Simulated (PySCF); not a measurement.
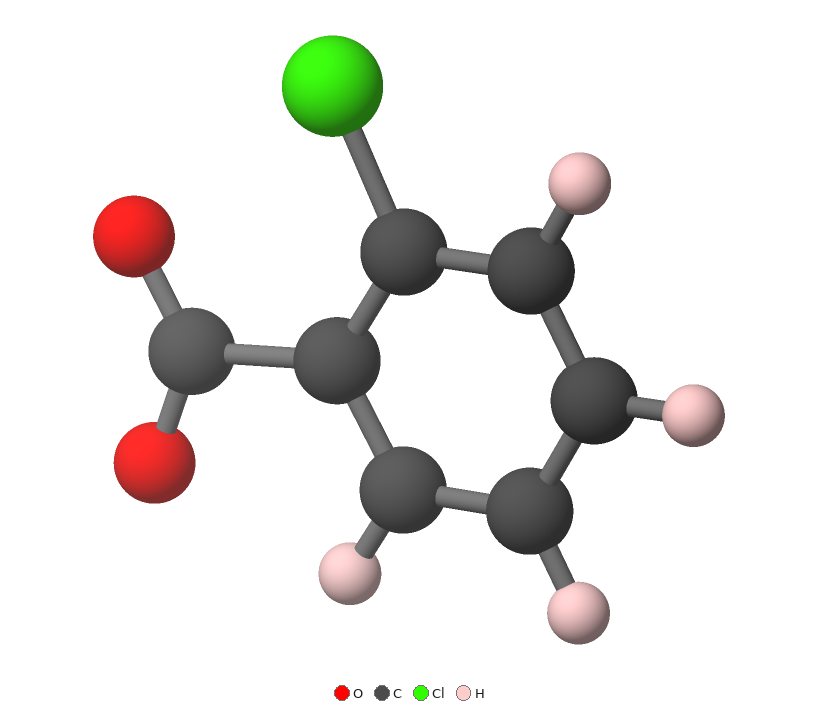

Charge −1, singlet. The geometry was computed by an optimisation with GFN2-xTB. No frequency run is at hand to confirm it as a minimum. Method: CAM-B3LYP/def2-SVPD, gas phase (PySCF 2.14.0).

Computed properties:

The species is C₇H₄ClO₂⁻ (`O=C([O-])c1ccccc1Cl`).
- HOMO energy (Kohn–Sham orbital): −3.43 eV
- mean static polarisability: 107.6 bohr³

Run time: the TDDFT CAM-B3LYP/def2-SVPD run behind this (14 atoms in its input) took 70 s of wall time on one thread (processor not recorded).
